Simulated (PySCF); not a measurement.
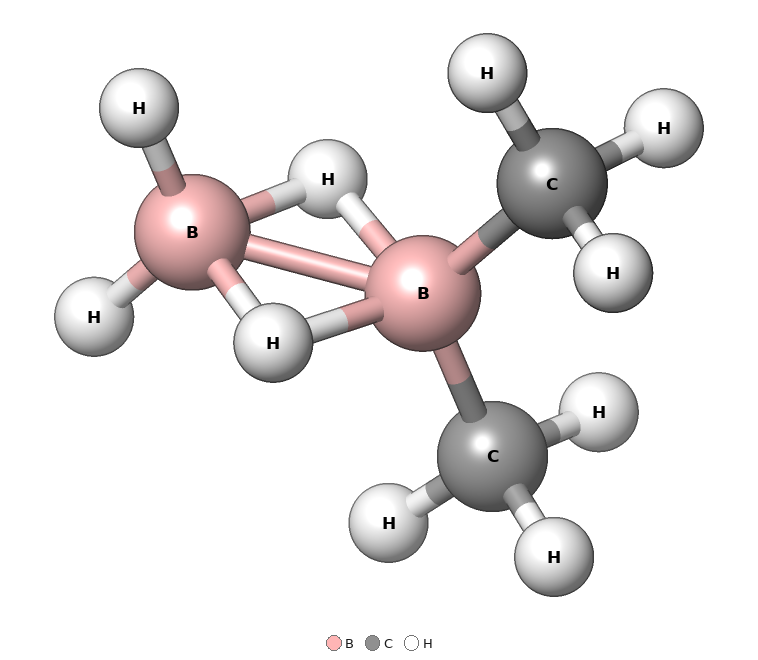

A ball-and-stick model of a molecule. Every bond is drawn as one stick, whatever its order.

Describe the molecule.

It has 14 atoms: 2 carbon, 10 hydrogen and 2 boron (C₂H₁₀B₂). Coordination, clear cases only: 2 C tetrahedral.

The parts below concern this one geometry. Atoms keep their numbers from picture to picture. The geometry was computed by an optimisation with PBE0-D3(BJ)/def2-SVP. No frequency run is at hand to confirm it as a minimum.

Shape

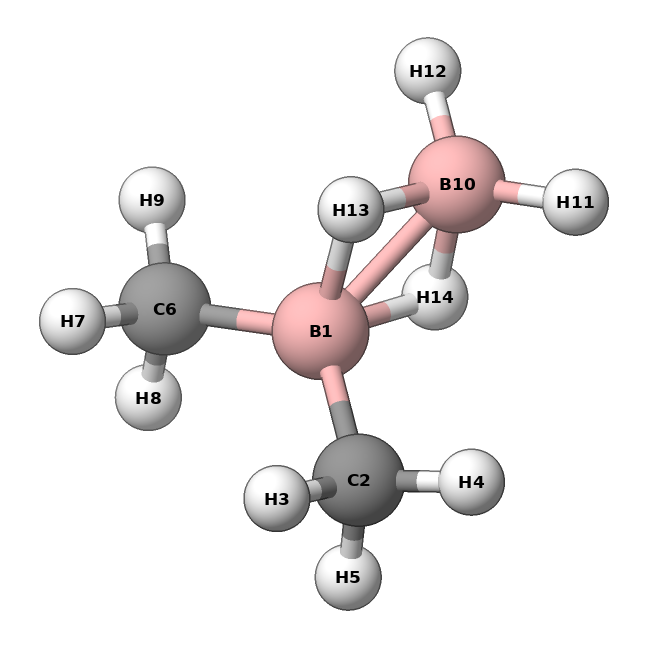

The atoms are numbered. No frequency run is at hand to confirm it as a minimum.

List the bonds and their lengths.

| bond | length (Å) |
| --- | --- |
| B1–C2 | 1.582 |
| B1–C6 | 1.582 |
| B1–B10 | 1.791 |
| B1–H13 | 1.373 |
| B1–H14 | 1.374 |
| C2–H3 | 1.103 |
| C2–H4 | 1.100 |
| C2–H5 | 1.103 |
| C6–H7 | 1.103 |
| C6–H8 | 1.103 |
| C6–H9 | 1.100 |
| B10–H11 | 1.206 |
| B10–H12 | 1.206 |
| B10–H13 | 1.300 |
| B10–H14 | 1.299 |

Dipole moment

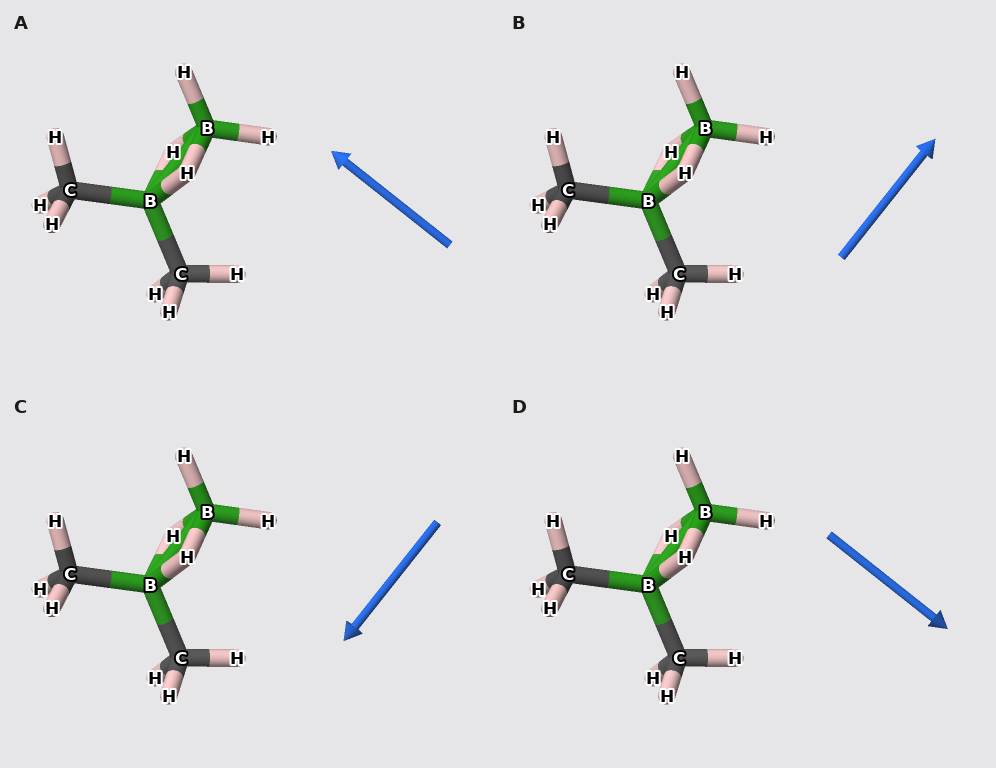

The same molecule four times, each with an arrow. No frequency run is at hand to confirm it as a minimum. Level of theory: KT2/pcSseg-1, gas phase (PySCF 2.14.0).

> Which arrow points along the dipole moment, from the negative to the positive end?

C. The dipole moment is 0.98 D.

Spin–spin coupling

No frequency run is at hand to confirm it as a minimum. Properties computed with B3LYP/pcJ-1 indirect spin-spin coupling, non-relativistic, gas phase (PySCF 2.14.0). Isotopes: 11B, 13C, 1H.

Give the spin–spin coupling constants of these pairs, with the number of bonds between them: B1/B10, B1/H14, B10/H11, B10/H14, B1/H11, B1/H7, B1/H9, B1/H4, B1/H3, H3/B10, H4/B10, H5/B10, H8/B10.

```
    pair  bonds apart  J (Hz)
 B1, B10            1    −5.9
 B1, H14            1    46.3
B10, H11            1   140.2
B10, H14            1    57.7
 B1, H11            2     6.2
  B1, H7            2    −4.1
  B1, H9            2    −6.9
  B1, H4            2    −6.9
  B1, H3            2    −4.2
 H3, B10            3     1.4
 H4, B10            3     1.2
 H5, B10            3     1.5
 H8, B10            3     1.4
```

NMR shielding

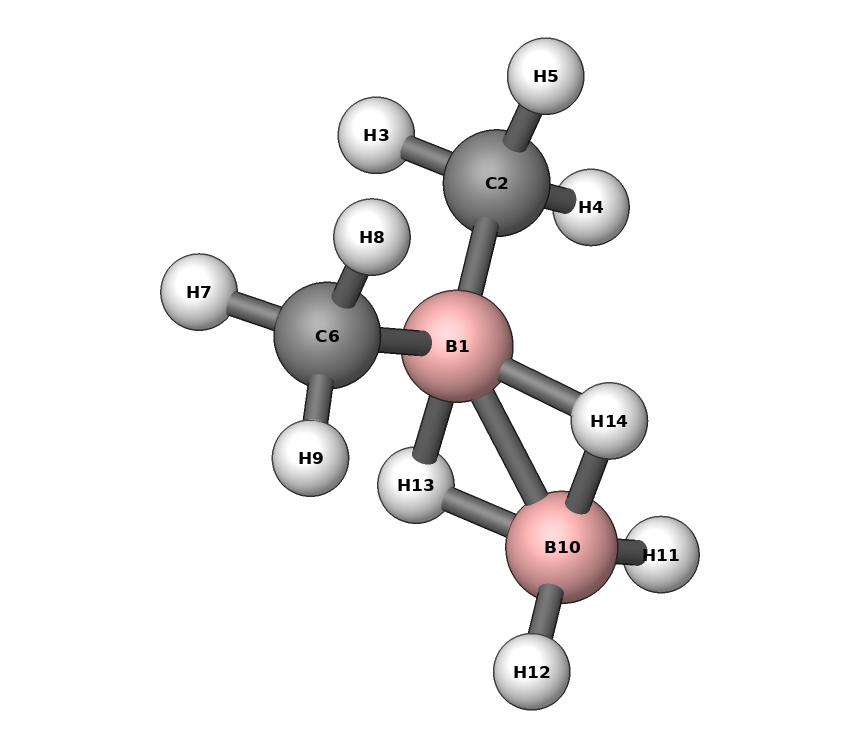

No frequency run is at hand to confirm it as a minimum. Properties computed with GIAO PBE0/pcSseg-1 NMR shielding, non-relativistic, gas phase (PySCF 2.14.0). Principal shieldings σ11 ≤ σ22 ≤ σ33, span Ω = σ33 − σ11, skew κ = 3(σiso − σ22)/Ω.

Give the shielding tensors of the C atoms.

```csv
atom,σ11,σ22,σ33,σiso,Ω,κ
"C2, C6",167.4,176.5,186.7,176.8,19.2,0.06
```

Shieldings and span in ppm.

Charges

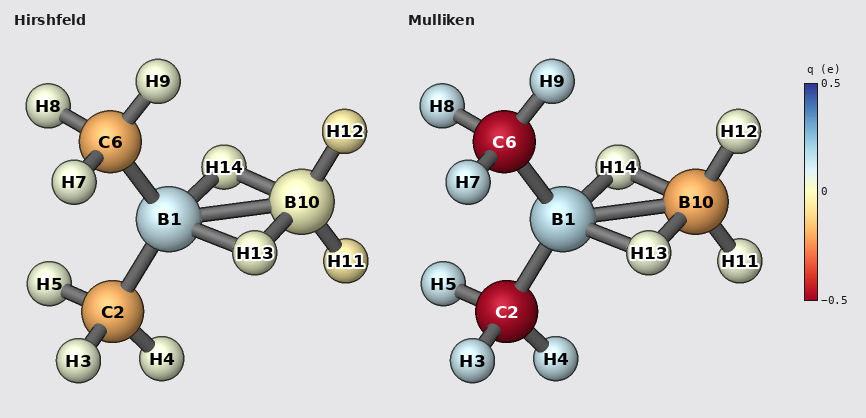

Atomic charges of one calculation by 2 schemes, on one colour scale. No frequency run is at hand to confirm it as a minimum. Method: PBE0/pcSseg-1 (PySCF 2.14.0).

> Which scheme gives the most polar picture (largest mean size of the charges)?

The Mulliken charges are the largest in size here.

> On which atom do the schemes disagree most?

On C2 (from −0.47 to −0.18 e); C6 (from −0.47 to −0.18 e).

List the charges (e), one line for each set of equivalent atoms. Atoms whose distances differ by more than 0.02 Å in this geometry are listed apart.

```json
{"atom": "B1", "Hirshfeld": "0.14", "Mulliken": "0.16"}
{"atom": "C2, C6", "Hirshfeld": "−0.18", "Mulliken": "−0.47"}
{"atom": "H3, H8", "Hirshfeld": "0.04", "Mulliken": "0.13"}
{"atom": "H4, H9", "Hirshfeld": "0.04", "Mulliken": "0.13"}
{"atom": "H5, H7", "Hirshfeld": "0.04", "Mulliken": "0.13"}
{"atom": "B10", "Hirshfeld": "0.01", "Mulliken": "−0.19"}
{"atom": "H11, H12", "Hirshfeld": "−0.05", "Mulliken": "0.04"}
{"atom": "H13, H14", "Hirshfeld": "0.03", "Mulliken": "0.05"}
```

Mulliken values depend strongly on the basis set and can even reverse the polarity of a bond.

Wall times with 14 atoms in the input: KT2/pcSseg-1 NMR shielding, 14 s; PBE0/pcSseg-1 NMR shielding, 20 s; B3LYP/pcJ-1 indirect spin-spin coupling, 31 s; PBE0-D3(BJ)/def2-SVP geometry optimisation, 60 s. They ran on one thread of Intel Xeon at 2.7 GHz. The times give a sense of scale, and aren't a controlled comparison. The hosts were shared with other jobs.
